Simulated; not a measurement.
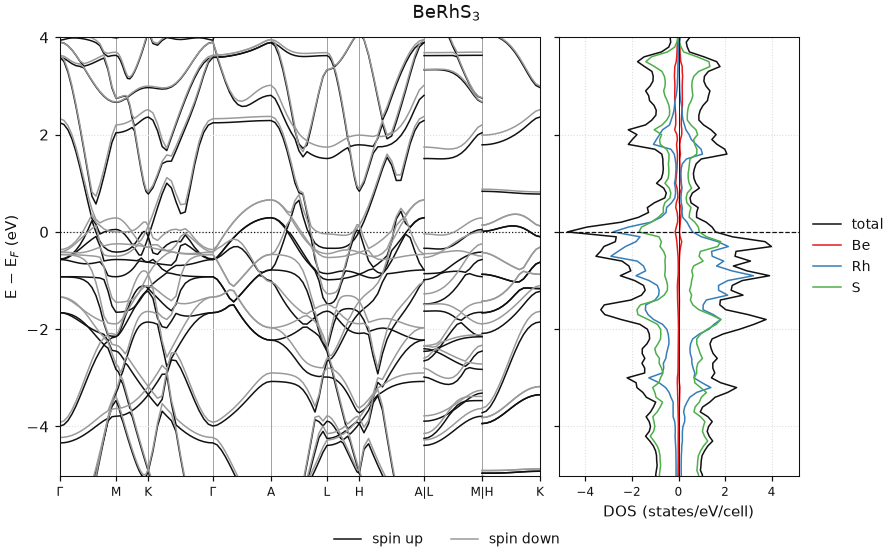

Band structure and density of states. Energies are counted from the Fermi level. The partial curves are projected on Löwdin-orthogonalised atomic shells. Spin-down states are drawn negative.

Q: Which Bravais lattice do the labels of the path belong to?

A: A hexagonal (primitive) lattice: the path Γ–M–K–Γ–A–L–H–A|L–M|H–K runs through the special points of its Brillouin zone.

Input of the run:

```
crystal:
  lattice:
    - [4.9848895289, 0.0, 0.0]
    - [-2.4924447644, 4.3170409671, 0.0]
    - [0.0, 0.0, 4.1659274926]
  atoms:
    - { symbol: Be, position: [0.0, 0.0, 0.5] }
    - { symbol: Rh, position: [0.0, 0.0, 0.0], spin: 0.49 }
    - { symbol: S, position: [0.5, 0.0, 0.5] }
    - { symbol: S, position: [0.0, 0.5, 0.5] }
    - { symbol: S, position: [0.5, 0.5, 0.5] }
basis:
  ecutwfc: 420
kpoints:
  mp_grid: { grid: [12, 12, 10] }
  band_path:
    path:
      - [[0.0, 0.0, 0.0], [0.5, 0.0, 0.0], [0.33333333, 0.33333333, 0.0], [0.0, 0.0, 0.0], [0.0, 0.0, 0.5], [0.5, 0.0, 0.5], [0.33333333, 0.33333333, 0.5], [0.0, 0.0, 0.5]]
      - [[0.5, 0.0, 0.5], [0.5, 0.0, 0.0]]
      - [[0.33333333, 0.33333333, 0.5], [0.33333333, 0.33333333, 0.0]]
    npoints: 14
hamiltonian:
  xc: pbe
scf:
  occupations: { method: gaussian, width: 0.1 }
  n_extra_bands: 12
output:
  forces: true
  stress: true
  eigenvalues: true
  populations: true
  dos: { projected: true, de: 0.02, nscf_kmesh: { grid: [15, 15, 12] } }
  bader: true
  write_density: true
  write_potential: true
  elf: true
  volumetric_format: npy
magnetization:
  spin_polarized: true
checkpoint:
  read: start.run
  write: ck
  compress: false
  write_wavefunctions: false
  write_every: 100000
```

Launched with:
```bash
dft run input.yaml --threads 1 --pin off --max-ram 2560MiB --backend cpu --events-out ev --progress --plain --runs-dir out
```

Q: Does this material conduct, going by its bands?

A: A metal: bands cross the Fermi level along this path.

Q: What is the density of states at the Fermi level?

A: The density of states at the Fermi level isn't well fixed here: it changes fast, and within 0.3 eV it runs from 2.5 to 7.2 per eV and cell.

Q: What carries the states at the Fermi level?

A: By projected weight, the states within 0.3 eV of the Fermi level are Rh (55 %) and S (40 %).

The structure is an invented one, so it need not be a known or stable phase.

The calculation behind this (5 atoms in its input, 3 SCF iterations) took 1.7 min of wall time on one thread of Arm Neoverse V2, with a peak memory of 0.68 GiB. The host was shared, so the time is rough. The program was a development build.
